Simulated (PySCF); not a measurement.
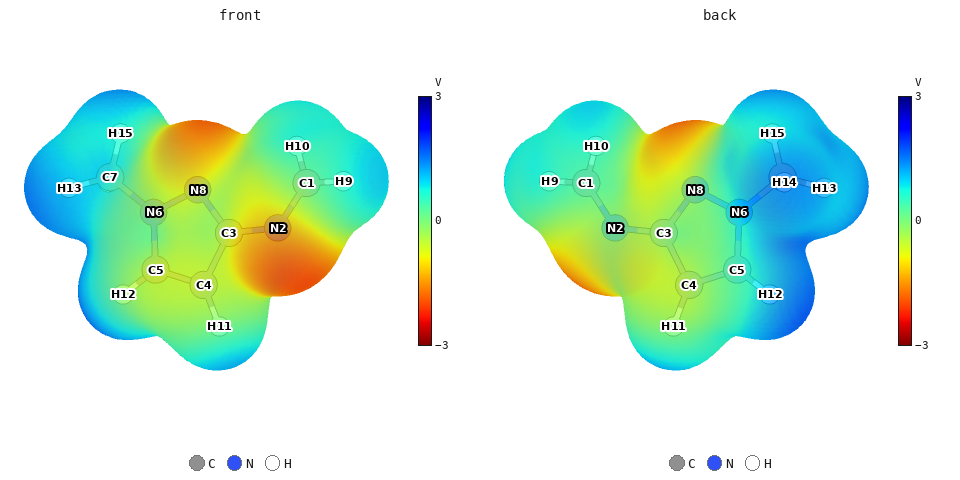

Figure. C₅H₇N₃ (SMILES C=Nc1ccn(C)n1). The electrostatic potential painted on the density surface at 0.004 e/bohr³, seen from the front and from behind; the colour scale runs from red (negative) to blue (positive).

Geometry: GFN2-xTB.

Level of theory: CAM-B3LYP/def2-SVPD, SCF density, gas phase in PySCF 2.14.0.

| atom | x (Å) | y (Å) | z (Å) |
| --- | --- | --- | --- |
| C | 3.0084 | 0.4870 | -0.2620 |
| N | 2.3099 | -0.5316 | -0.0120 |
| C | 0.9435 | -0.5140 | -0.1453 |
| C | 0.1336 | -1.6639 | -0.2722 |
| C | -1.1476 | -1.1762 | -0.3244 |
| N | -1.0667 | 0.1679 | -0.2164 |
| C | -2.1523 | 1.1044 | -0.1818 |
| N | 0.1853 | 0.5833 | -0.1144 |
| H | 4.0743 | 0.4186 | -0.0993 |
| H | 2.6088 | 1.4321 | -0.6331 |
| H | 0.4635 | -2.6794 | -0.3311 |
| H | -2.0922 | -1.6732 | -0.4199 |
| H | -2.8453 | 0.8589 | 0.6252 |
| H | -2.6952 | 1.1007 | -1.1294 |
| H | -1.7325 | 2.0933 | -0.0114 |

> Where is the surface potential most negative and most positive?

The most negative region (about −2.1 V) lies over N2, the most positive (about +1.7 V) over H12. N2 is a likely acceptor of a hydrogen bond.

> How polar is the molecule by this calculation?

Its dipole moment is 2.91 D.

The TDDFT CAM-B3LYP/def2-SVPD run behind this (15 atoms in its input) took 50 s on one thread of Arm Neoverse V1, with a peak memory of 0.99 GiB. The host was shared, so the time is rough.
